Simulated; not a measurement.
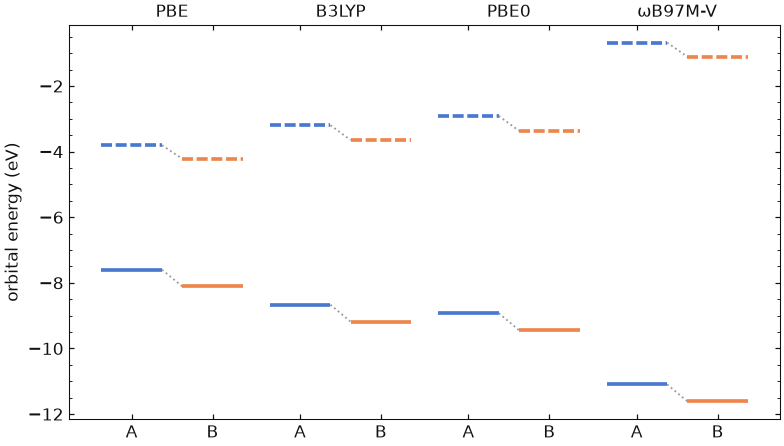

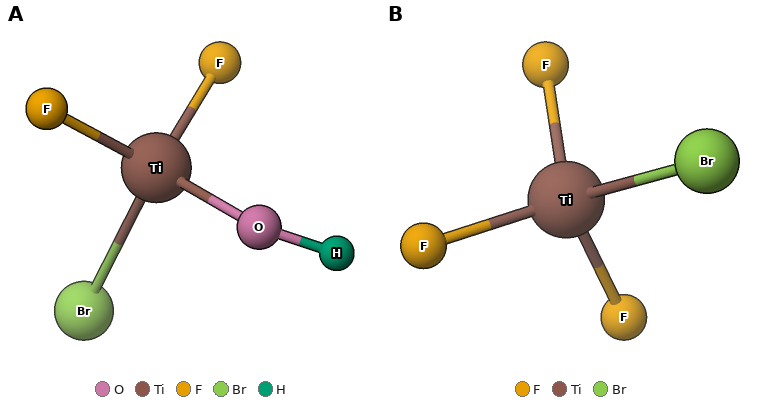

One change: A, TiHOBrF₂ (SMILES [OH][Ti]([F])([F])[Br]), becomes B, TiBrF₃ (SMILES [F][Ti]([F])([F])[Br]). OH on Ti is replaced by F. HOMO (solid) and LUMO (dashed) computed in def2-TZVPP at PBE0-D4/def2-TZVP geometries, both minima by their frequencies, gas phase.

What does the change do to HOMO and LUMO?

PBE: the HOMO falls by 0.51 eV, the LUMO falls by 0.41 eV, and the separation goes from 3.80 to 3.89 eV. B3LYP: the HOMO falls by 0.52 eV, the LUMO falls by 0.45 eV, and the separation goes from 5.47 to 5.54 eV. PBE0: the HOMO falls by 0.52 eV, the LUMO falls by 0.45 eV, and the separation goes from 6.01 to 6.08 eV. ωB97M-V: the HOMO falls by 0.52 eV, the LUMO falls by 0.43 eV, and the separation goes from 10.42 to 10.50 eV.

Do the functionals agree on the effect?

They agree on the direction for both levels; the HOMO shift lies between −0.52 and −0.51 eV and the LUMO shift between −0.45 and −0.41 eV, while the separations themselves differ by up to 6.6 eV between functionals.
